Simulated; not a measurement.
## Single-point calculation of WS

System: WS (Pm-3m, 4 atoms in the cell).
Method: DFT PBE+U, scalar-relativistic, plane waves, PAW, Ueff = 6.2 eV on W d.

The structure was built on a prototype by a generator; it need not be a known phase. The run did not end well. It belongs to a series of runs on one base structure; here: volume dafm1: 0.8 V/V0.

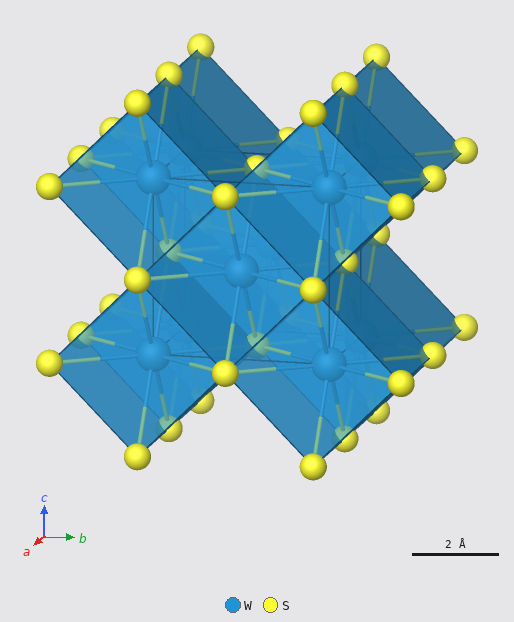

Figure 1. The structure (polyhedral view of the reduced cell, seen slightly off an axis; polyhedra are completed across the faces of the cell). An atom can appear more than once, as a periodic image.

The input
```yaml
crystal:
  lattice:
    - [3.0081605774, 0.0, 0.0]
    - [0.0, 3.0081605774, 3.0081605774]
    - [0.0, 0.0, 6.0163211549]
  atoms:
    - { symbol: W, position: [0.0, 0.0, 0.0], spin: 1.0 }
    - { symbol: S, position: [0.5, 0.5, 0.0] }
    - { symbol: W, position: [0.0, 0.0, 0.5], spin: -1.0 }
    - { symbol: S, position: [0.5, 0.5, 0.5] }
basis:
  ecutwfc: 420
kpoints:
  mp_grid: { grid: [12, 12, 6] }
hamiltonian:
  xc: pbe
  hubbard: { sites: [{ species: W, l: d, u_eff: 6.2 }] }
scf:
  occupations: { method: gaussian, width: 0.02 }
output:
  forces: true
  stress: true
  eigenvalues: true
  populations: true
magnetization:
  spin_polarized: true
```

Run as:
```bash
dft run input.yaml --threads 1 --pin off --max-ram 2560MiB --backend cpu --events-out ev --progress --plain --runs-dir out
```

What the program printed
```
W: projections on atomic orbitals take those of the free atom [Kr 4d10 4f14] 5s2 5p6 5d4 6s2, of charge +0.00 (hamiltonian.pseudopotentials.projection_atoms); the dataset's partial waves leave at most 6.5e-5 of an orbital's norm unspanned inside its sphere
S: projections on atomic orbitals take those of the free atom [Ne] 3s2 3p4, of charge +0.00 (hamiltonian.pseudopotentials.projection_atoms); the dataset's partial waves leave at most 1.6e-7 of an orbital's norm unspanned inside its sphere
Engine: dft, x86_64-unknown-linux-gnu
Pseudopotentials: kind: paw
Pseudopotential: W, paw, valence charge 14, recommended cutoff 420 eV (normal), W.paw
Pseudopotential: S, paw, valence charge 6, recommended cutoff 420 eV (normal), S.paw
Functional definition: PBE
  parameter kappa = 0.804
  parameter beta = 0.06672455060314922
  exchange = pbe_x(kappa = kappa, mu = beta*pi^2/3)
  correlation = pbe_c(beta = beta)
Crystal: 4 atoms, lattice volume = 54.442 Å³
Basis set: ecut = 420 eV, 1051 PW (Γ), exchange–correlation on 48×60×90 points (8 copies of the dense FFT grid, shifted against one another)
Bands: 26, of which v1, the nominal top of the filled ones, is band 20 counted from 1 (19 counted from 0)
Symmetry: 16 space group operations
Space group: P4/mmm (ITA 123), of the structure as read, at distance tolerance 3.8e-5 Å
Magnetic group: BNS 123.349 (UNI 1009), of the structure as read, at distance tolerance 3.8e-5 Å
k-points: 112 of 864
Non-local potential: W, projectors of the file, l = 0: 3, l = 1: 2, l = 2: 2, l = 3: 1
Non-local potential: S, projectors of the file, l = 0: 2, l = 1: 2, l = 2: 2
PAW form: soft (Blöchl's): semilocal exchange-correlation on the pseudo side does not see the compensation charge
PAW one-centre angular grid: W, 590 points (default); XC on 64 Gauss nodes
PAW one-centre angular grid: S, 110 points (default); XC on 64 Gauss nodes
Initial density: superposition of atomic densities (chi_scale 0.1, normalization cell)
Starting moments: Σ|m| = 2 μB on 2 of 4 sites
Starting magnetic order: antiferromagnet; a translation exchanges its spin sublattices: spin-degenerate at every k-point
Initial wavefunctions: pseudopotential atomic-orbital guess
Functional: x = pbe(κ = 0.804, μ = 0.2195149727645171), c = pbe(β = 0.06672455060314922)
the translation (0, 0, 0.5) carries every atom to within crystal.symmetry.tolerance of an atom of its element with the starting moment reversed, but both spin channels are solved: the dense FFT box has an odd point count along it
iter 1 solved again at ethr=2.04e-3 eV; its pass at ethr=3.10e-3 eV (dr2=8.17e-1 eV) is discarded
SCF iter   1: F=—  HF=-22557.042525 eV  |F-HF|=—  |Δ(HF+E_count)|=         —  Δρ=2.73e-2 (↑2.73e-2 ↓2.73e-2)  dr2=8.14e-1  dr2_m=1.84e-1  M=-0.000 μB ∫|m|=2.480 μB  β_m=1.00  ethr=2.04e-3  ⟨swp⟩=1.0  Hψ=35069  notcnv=0
preconditioner: auto → Resta (q_TF=auto, 2.592 Å⁻¹)  ε∞=8.5  [insulator: Δε(μ)=0.022 eV  Ē_g=9.025 eV  σ=0.020 eV  W_gap=0.54  n_scr=18 (ndim 8)  ℏωp=24.7 eV  f_vac=0.000  D(μ)=1.33/eV (n_scr^D=10)  ε∞_Penn≈8.5]
spin=Collinear: Resta preconditioning applied to the charge; magnetization (m = ρ↑ − ρ↓) channel mixes plain (no charge-response kernel on spin).
SCF iter   2: F=—  HF=-22557.662499 eV  |F-HF|=—  |Δ(HF+E_count)|=   6.20e-1  Δρ=1.49e-2 (↑1.49e-2 ↓1.49e-2)  dr2=2.42e-1  dr2_m=2.95e-2  M=-0.000 μB ∫|m|=3.037 μB  β_m=1.00  ethr=2.03e-3  ⟨swp⟩=2.4  Hψ=9508  notcnv=0  defer=2
preconditioner: auto → Kerker (q_TF=auto, 2.592 Å⁻¹)  [metal: Δε(μ)=0.007 eV  Ē_g=8.968 eV  σ=0.020 eV  W_gap=0.19  n_scr=18 (ndim 8)  ℏωp=24.7 eV  f_vac=0.000  D(μ)=2.33/eV (n_scr^D=18)]
spin=Collinear: Kerker preconditioning applied to the charge; magnetization (m = ρ↑ − ρ↓) channel mixes plain (no charge-response kernel on spin).
SCF iter   3: F=—  HF=-22558.064748 eV  |F-HF|=—  |Δ(HF+E_count)|=   4.02e-1  Δρ=8.09e-3 (↑8.09e-3 ↓8.09e-3)  dr2=3.81e-2  dr2_m=1.51e-2  M=-0.000 μB ∫|m|=3.400 μB  β_m=1.00  ethr=6.06e-4  ⟨swp⟩=2.3  Hψ=10191  notcnv=0  defer=314
SCF iter   4: F=—  HF=-22558.354130 eV  |F-HF|=—  |Δ(HF+E_count)|=   2.89e-1  Δρ=4.33e-3 (↑4.33e-3 ↓4.33e-3)  dr2=1.02e-2  dr2_m=7.15e-3  M=0.000 μB ∫|m|=3.660 μB  β_m=1.00  ethr=9.54e-5  ⟨swp⟩=2.2  Hψ=9274  notcnv=0  defer=314
SCF iter   5: F=—  HF=-22558.536750 eV  |F-HF|=—  |Δ(HF+E_count)|=   1.83e-1  Δρ=3.34e-3 (↑3.34e-3 ↓3.34e-3)  dr2=5.70e-3  dr2_m=4.10e-3  M=0.000 μB ∫|m|=3.858 μB  β_m=1.00  ethr=2.55e-5  ⟨swp⟩=3.0  Hψ=10380  notcnv=0  defer=318
SCF iter   6: F=—  HF=-22558.655198 eV  |F-HF|=—  |Δ(HF+E_count)|=   1.18e-1  Δρ=2.52e-3 (↑2.52e-3 ↓2.52e-3)  dr2=2.30e-3  dr2_m=2.39e-3  M=0.000 μB ∫|m|=4.012 μB  β_m=1.00  ethr=1.42e-5  ⟨swp⟩=2.8  Hψ=11931  notcnv=0  defer=318
SCF iter   7: F=—  HF=-22558.734749 eV  |F-HF|=—  |Δ(HF+E_count)|=   7.96e-2  Δρ=2.41e-3 (↑2.41e-3 ↓2.41e-3)  dr2=3.40e-3  dr2_m=2.30e-3  M=-0.000 μB ∫|m|=4.158 μB  β_m=0.30  ethr=5.76e-6  ⟨swp⟩=2.5  Hψ=10828  notcnv=0  defer=318
Mixer restart at iter 7: flushing history
spin-set hold released at iteration 7 (site moments contracting): the magnetisation degrees of freedom join the quasi-Newton model from the next iteration; the mixer history was flushed
SCF iter   8: F=—  HF=-22558.787231 eV  |F-HF|=—  |Δ(HF+E_count)|=   5.25e-2  Δρ=3.05e-3 (↑3.05e-3 ↓3.05e-3)  dr2=4.15e-3  dr2_m=3.89e-3  M=-0.000 μB ∫|m|=4.244 μB  β_m=0.51  ethr=5.76e-6  ⟨swp⟩=2.0  Hψ=8609  notcnv=0  defer=306
SCF iter   9: F=—  HF=-22558.889041 eV  |F-HF|=—  |Δ(HF+E_count)|=   1.02e-1  Δρ=3.06e-3 (↑3.06e-3 ↓3.06e-3)  dr2=1.59e-3  dr2_m=4.23e-3  M=-0.000 μB ∫|m|=4.569 μB  β_m=0.82  ethr=5.76e-6  ⟨swp⟩=3.2  Hψ=14042  notcnv=0  defer=310
SCF iter  10: F=—  HF=-22558.920117 eV  |F-HF|=—  |Δ(HF+E_count)|=   3.11e-2  Δρ=2.35e-3 (↑2.35e-3 ↓2.35e-3)  dr2=6.57e-4  dr2_m=2.43e-3  M=-0.000 μB ∫|m|=4.869 μB  β_m=0.91  ethr=3.98e-6  ⟨swp⟩=2.8  Hψ=13485  notcnv=0  defer=310
SCF iter  11: F=—  HF=-22558.940073 eV  |F-HF|=—  |Δ(HF+E_count)|=   2.00e-2  Δρ=2.00e-3 (↑2.00e-3 ↓2.00e-3)  dr2=5.71e-4  dr2_m=1.79e-3  M=-0.000 μB ∫|m|=5.057 μB  β_m=0.28  ethr=1.64e-6  ⟨swp⟩=2.7  Hψ=12459  notcnv=0  defer=312
SCF iter  12: F=—  HF=-22558.953461 eV  |F-HF|=—  |Δ(HF+E_count)|=   1.34e-2  Δρ=1.39e-3 (↑1.39e-3 ↓1.39e-3)  dr2=5.67e-4  dr2_m=7.82e-4  M=0.000 μB ∫|m|=5.189 μB  β_m=0.30  ethr=1.43e-6  ⟨swp⟩=2.8  Hψ=12112  notcnv=0  defer=312
SCF iter  13: F=—  HF=-22558.963112 eV  |F-HF|=—  |Δ(HF+E_count)|=   9.65e-3  Δρ=7.28e-4 (↑7.28e-4 ↓7.28e-4)  dr2=6.91e-4  dr2_m=8.61e-5  M=0.000 μB ∫|m|=5.402 μB  β_m=0.79  ethr=1.42e-6  ⟨swp⟩=3.1  Hψ=13746  notcnv=0  defer=314
SCF iter  14: F=—  HF=-22558.961223 eV  |F-HF|=—  |Δ(HF+E_count)|=   1.89e-3  Δρ=7.23e-4 (↑7.23e-4 ↓7.23e-4)  dr2=8.74e-5  dr2_m=2.19e-4  M=-0.000 μB ∫|m|=5.304 μB  β_m=0.78  ethr=1.42e-6  ⟨swp⟩=2.4  Hψ=12024  notcnv=0  defer=316
SCF iter  15: F=—  HF=-22558.961300 eV  |F-HF|=—  |Δ(HF+E_count)|=   7.65e-5  Δρ=8.20e-4 (↑8.20e-4 ↓8.20e-4)  dr2=8.93e-5  dr2_m=3.07e-4  M=-0.000 μB ∫|m|=5.304 μB  β_m=0.89  ethr=2.18e-7  ⟨swp⟩=2.1  Hψ=8902  notcnv=0  defer=314
SCF iter  16: F=—  HF=-22558.964359 eV  |F-HF|=—  |Δ(HF+E_count)|=   3.06e-3  Δρ=5.06e-4 (↑5.06e-4 ↓5.06e-4)  dr2=8.46e-5  dr2_m=1.07e-4  M=-0.000 μB ∫|m|=5.381 μB  β_m=0.90  ethr=2.18e-7  ⟨swp⟩=3.0  Hψ=12454  notcnv=0  defer=316
SCF iter  17: F=—  HF=-22558.964961 eV  |F-HF|=—  |Δ(HF+E_count)|=   6.01e-4  Δρ=2.69e-4 (↑2.69e-4 ↓2.69e-4)  dr2=4.17e-5  dr2_m=2.52e-5  M=-0.000 μB ∫|m|=5.481 μB  β_m=0.76  ethr=2.12e-7  ⟨swp⟩=3.2  Hψ=13178  notcnv=0  defer=314
SCF iter  18: F=—  HF=-22558.965320 eV  |F-HF|=—  |Δ(HF+E_count)|=   3.59e-4  Δρ=1.61e-4 (↑1.61e-4 ↓1.61e-4)  dr2=1.35e-5  dr2_m=9.17e-6  M=-0.000 μB ∫|m|=5.467 μB  β_m=0.88  ethr=1.04e-7  ⟨swp⟩=2.3  Hψ=10082  notcnv=0  defer=314
SCF iter  19: F=—  HF=-22558.965474 eV  |F-HF|=—  |Δ(HF+E_count)|=   1.54e-4  Δρ=5.38e-5 (↑5.38e-5 ↓5.38e-5)  dr2=1.29e-6  dr2_m=9.34e-7  M=-0.000 μB ∫|m|=5.463 μB  β_m=0.94  ethr=3.37e-8  ⟨swp⟩=2.8  Hψ=10304  notcnv=0  defer=314
SCF iter  20: F=—  HF=-22558.965472 eV  |F-HF|=—  |Δ(HF+E_count)|=   2.32e-6  Δρ=6.46e-5 (↑6.46e-5 ↓6.46e-5)  dr2=3.08e-6  dr2_m=1.23e-6  M=-0.000 μB ∫|m|=5.471 μB  β_m=0.94  ethr=3.23e-9  ⟨swp⟩=3.0  Hψ=11450  notcnv=0  defer=312
SCF iter  21: F=—  HF=-22558.965496 eV  |F-HF|=—  |Δ(HF+E_count)|=   2.46e-5  Δρ=2.28e-5 (↑2.28e-5 ↓2.28e-5)  dr2=1.99e-7  dr2_m=2.13e-7  M=-0.000 μB ∫|m|=5.467 μB  β_m=0.97  ethr=3.23e-9  ⟨swp⟩=3.2  Hψ=11985  notcnv=0  defer=312
SCF iter  22: F=—  HF=-22558.965498 eV  |F-HF|=—  |Δ(HF+E_count)|=   2.24e-6  Δρ=7.79e-6 (↑7.79e-6 ↓7.79e-6)  dr2=2.59e-8  dr2_m=2.36e-8  M=-0.000 μB ∫|m|=5.468 μB  β_m=0.99  ethr=2.50e-10  ⟨swp⟩=10.2  Hψ=26214  notcnv=0
SCF iter  23: F=-22558.965499 eV  HF=-22558.965499 eV  |F-HF|=5.03e-8  |Δ(HF+E_count)|=   2.84e-7  Δρ=3.69e-6 (↑3.69e-6 ↓3.69e-6)  dr2=7.92e-9  dr2_m=4.56e-9  M=-0.000 μB ∫|m|=5.468 μB  ethr=6.46e-11  ⟨swp⟩=4.2  Hψ=17666  notcnv=0
SCF 1 converged in 23 iterations: F = -22558.965499 eV  dr2 = 7.92e-9
  greatest PAW one-centre occupation: 1.000 electrons in one spin orbital (limit 2), on the W atom at site 0 (counted from 0), in its partial waves of l = 0
```

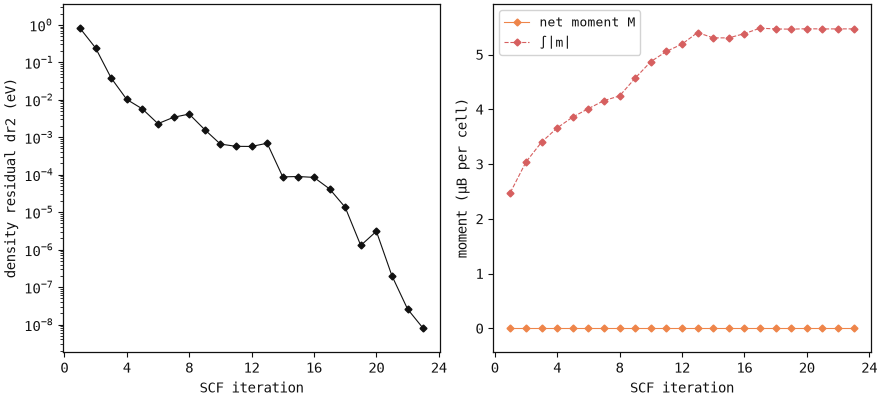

Figure 2. Convergence of the self-consistent field: density residual dr2 and magnetic moment against the SCF iteration. The residual comes down, with one marked jump up, by a factor of about 2.5, at step 20. The field converged; the run failed or was cut off later. The net moment stays at 0.0 μB per cell.

```
SCF converged after 23 iterations
Magnetization: -0.0000 μB (20.0000 up, 20.0000 down)
Absolute magnetization: 5.4634 μB (∫|ρ↑−ρ↓|, with the PAW one-centre terms)
Spin contamination: 2.4689 ħ² per cell (⟨S²⟩ above its minimum at these occupations)
Per-site moments (μB) at R_I (Å): [(1.9209940585658778, 1.0746216849661008), (-9.616920482774128e-9, 1.0746216849661008), (-1.920994261537033, 1.0746216849661008), (-9.616920323608425e-9, 1.0746216849661008)]
Free energy (F): -22558.965499 eV
Harris-Foulkes:  -22558.965499 eV  (|F-HF|=5.03e-8)
Internal energy: -22558.965266 eV  (E = F + TS)
E sigma→0 (E₀):  -22558.965382 eV
Entropy (-TS):   -0.000233 eV (-0.058 meV/atom)
Fermi energy:    20.322032 eV
--- Per-component energies (eV) ---
  E_band       = -109.613566
  E_kinetic    = 1139.605263
  E_local      = -1449.261597  (includes V_loc(G=0)·N_el)
  E_nonlocal   = 63.643206
  E_hartree    = 536.581932
  E_xc         = -735.727906
  E_vxc        = -662.983845  (∫ρ·V_xc dr)
  E_hubbard    = 10.973951  (on-site DFT+U / exact-exchange correction)
  E_vhub       = -9.445091  (the Hubbard potential's part of the band-sum identity)
  E_paw        = -18328.903574  (= ΣΔE_a)
  E_vpaw       = -264.335288  (= ΣTr[D̂ρ^β])
  E_aug_tail   = -0.000125  (compensation charges beyond the density's cutoff)
  E_ewald      = -3795.876416
  E_smearing   = -0.000233  (= −TS)
  E_closure    = 0.000000  (closes the sum)
  Σ components = -22558.965499   (vs F -22558.965499, Δ=0.00e0)
--- Forces (eV/Å), atoms counted from 1 ---
  atom   1  W      0.00000000    -0.00000000    -0.00000000
  atom   2  S     -0.00000000    -0.00000000     0.00000000
  atom   3  W     -0.00000000     0.00000000     0.00000000
  atom   4  S     -0.00000000    -0.00000000     0.00000000
  max |Σ_I F_I| component: 1.77e-29 eV/Å
--- Stress (GPa, compression-positive) ---
       30.258265       0.000000       0.000000
        0.000000      30.099384      -0.000000
        0.000000      -0.000000      30.099384
  P = ⅓ Tr σ = 30.1523 GPa (301.523 kbar)
--- Band table (eV; the first three rows and the last of 224) ---
  k-point 0 ↑: bands = ["-54.4375", "-53.3972", "-19.0666", "-19.0666", "-18.6678", "-17.5959", "-17.5959", "-17.2889", "2.5710", "5.2808", "13.0736", "13.0736", "13.6419", "14.3925", "16.6691", "17.3147", "17.3477", "17.3477", "17.5185", "17.5185", "18.6413", "19.5537", "22.5201", "23.2205", "23.2205", "23.6276"]
  k-point 1 ↑: bands = ["-54.4378", "-53.3960", "-19.0647", "-19.0599", "-18.6672", "-17.6072", "-17.6053", "-17.2891", "2.7932", "5.2220", "12.3510", "13.0268", "14.0487", "14.3207", "16.2402", "16.4126", "17.3591", "17.5558", "17.5803", "17.6558", "19.6753", "19.9079", "23.1121", "23.2652", "23.5683", "23.7823"]
  k-point 2 ↑: bands = ["-54.4387", "-53.3933", "-19.0606", "-19.0464", "-18.6661", "-17.6302", "-17.6243", "-17.2895", "3.3976", "4.9113", "11.8209", "12.9344", "13.7936", "14.2162", "15.3706", "15.6713", "17.2882", "17.6336", "18.2912", "18.2976", "20.1296", "21.3451", "22.7374", "22.8964", "23.1049", "24.9593"]
  k-point 111 ↓: bands = ["-54.4117", "-53.3909", "-19.0618", "-19.0390", "-19.0390", "-17.6834", "-17.5480", "-17.5480", "5.1179", "5.1179", "13.0090", "13.0090", "13.0747", "13.1133", "14.1873", "15.5354", "17.3341", "17.7708", "17.7708", "18.5892", "18.7813", "21.7714", "22.3377", "22.4112", "22.4112", "23.7736"]
Occupation matrices written to [file]
--- Löwdin populations: 4 sites ---
  site symbol       q [e]    m [muB]
     0      W     13.6715     2.6751
     1      S      6.0911    -0.0000
     2      W     13.6715    -2.6751
     3      S      6.0911    -0.0000
  spilling = 0.011873 (of n_electrons = 40.000000)
Error: SIGTERM received: cancelled ahead of the end of the searches for a lower state and the checks behind the self-consistent cycle: the result that stood is reported, with what was made of it, and may lie above the state on which the run would have ended. A resume of [file] goes on from the state saved last, or from a result that was left at `state.next`, and makes the searches and checks that nothing else bars: give the resume the same folder of runs
Name the folder of runs with --runs-dir
```

File populations.tsv
```
# site	symbol	l	j	q_up	q_dn
# orbitals = lowdin
# n_electrons = 40.000000
# spilling = 0.011873
# projection_atom_W: [Kr 4d10 4f14] 5s2 5p6 5d4 6s2
# projection_atom_S: [Ne] 3s2 3p4
0	W	0_5S	-	0.989138	0.989793
0	W	0_6S	-	0.357530	0.266525
0	W	1_5P	-	2.996951	2.997002
0	W	2_5D	-	3.829644	1.244868
1	S	0_3S	-	0.859244	0.859245
1	S	1_3P	-	2.186297	2.186297
2	W	0_5S	-	0.989793	0.989138
2	W	0_6S	-	0.266525	0.357530
2	W	1_5P	-	2.997002	2.996951
2	W	2_5D	-	1.244868	3.829644
3	S	0_3S	-	0.859244	0.859245
3	S	1_3P	-	2.186297	2.186297
```

What the run reported

```json
{"quantity": "outcome", "value": "stopped at the time limit"}
{"quantity": "space group (tolerance 0.01 Å)", "value": "Pm-3m (221)"}
{"quantity": "electrons treated", "value": "40"}
{"quantity": "free energy", "value": "−22558.9655 eV"}
{"quantity": "Fermi energy", "value": "20.322 eV"}
{"quantity": "net moment of the cell", "value": "0.00 μB"}
{"quantity": "integrated absolute moment", "value": "5.46 μB"}
{"quantity": "pressure", "value": "30.15 GPa"}
{"quantity": "largest force (length of the vector)", "value": "under 0.001 eV/Å"}
{"quantity": "hardware", "value": "1 thread of AMD EPYC (Zen 3), 189 GiB of memory available, shared host"}
{"quantity": "wall time", "value": "1.9 min"}
{"quantity": "peak memory", "value": "0.67 GiB"}
```

The run was cut off by its time limit, so the output is incomplete. The electronic state found may not be the lowest one. The program warns: the search outside the symmetry group is no proof of a minimum.
